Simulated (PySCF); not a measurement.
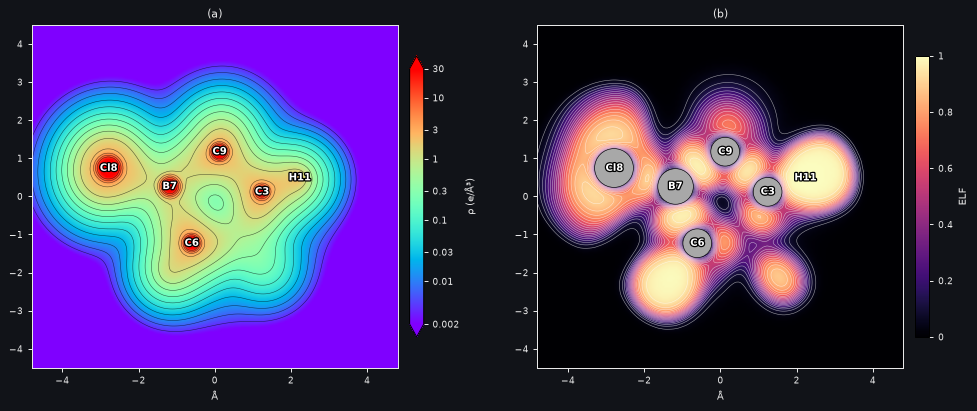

Figure. C6H9BClF. (a) electron density; (b) electron localisation function on the plane of atoms C6, B7 and C9. Grey discs cover the atomic cores in the ELF map.

Geometry: GFN2-xTB.

Level of theory: PySCF 2.14.0, PBE0/pcSseg-1, SCF density, gas phase, non-relativistic.

Input

```
{"job": {"kind": "nmr", "xc": "PBE0", "basis": "pcSseg-1"}, "charge": 0, "multiplicity": 1}
F      0.951887    -0.906557     2.092450
C     -0.005135    -0.254776     1.346900
C     -0.437518    -1.046643     0.110539
C     -1.353836    -0.023647    -0.571122
C     -0.706670     1.337428    -0.234537
C      0.547608     0.963245     0.594171
B      1.524416     0.260133    -0.452496
Cl     2.880117     0.928774    -1.205116
C      0.868524    -1.166607    -0.696701
H     -0.822065    -0.022173     2.036831
H     -0.916849    -2.002227     0.316813
H     -1.406737    -0.197320    -1.644647
H     -2.365426    -0.084136    -0.169717
H     -0.445869     1.902329    -1.128098
H     -1.378673     1.949753     0.366964
H      0.890450     1.777755     1.228237
H      0.682991    -1.447321    -1.733431
H      1.484026    -1.961692    -0.268696
```

Command:

```sh
OMP_NUM_THREADS=1 python probes_run.py task.json out
```

### Interpret the plot.

- The section cuts through C, B, Cl and H sites.
- C–C (1.54 Å): the density is about 1.6 e/Å³ at the midpoint; the ELF peaks at about 0.95 between the atoms; a shared electron pair.
- C–B (1.59 Å): ρ is about 1.4 e/Å³ halfway; the ELF peaks at about 0.95 between the atoms: a shared electron pair.
- B–Cl (1.69 Å): the density is about 1.5 e/Å³ at the midpoint; the ELF peaks at about 0.90 between the atoms; a polar covalent bond.
- C–H (1.09 Å): ρ is about 2 e/Å³ halfway; the ELF climbs to about 1 towards the hydrogen, as it does in any bond to H: a covalent bond by its length.
- The ELF also peaks beside Cl8, away from the bonds: lone-pair regions.

Time and hardware: the PBE0/pcSseg-1 NMR shielding run behind this (18 atoms in its input) needed 81 s (wall time) on one thread of Arm Neoverse N1, with a peak memory of 0.94 GiB. The host was shared with other jobs, which can slow a run.
